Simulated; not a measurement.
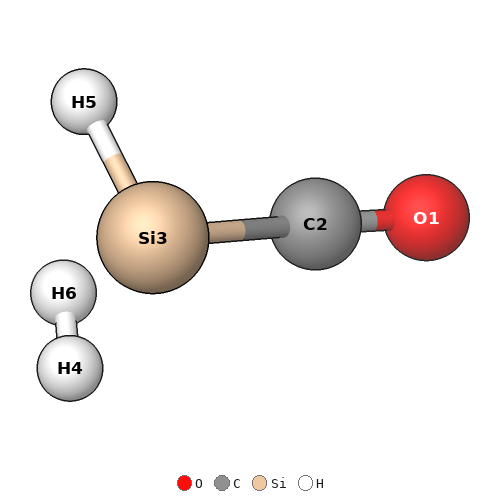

Numbered structure. The species has charge +1 and is a spin singlet. The geometry was computed by an optimisation with PBE-D4/def2-SVP. No frequency run is at hand to confirm it as a minimum.

What are the angles O1–C2–Si3, C2–Si3–H5?

```json
{"angle": "O1–C2–Si3", "degrees": "165.7"}
{"angle": "C2–Si3–H5", "degrees": "86.6"}
```

Run time: the calculation behind this (6 atoms in its input) took 17 s of wall time on 2 threads of Arm Neoverse V1. The host was shared, so the time is rough. The program was a development build.
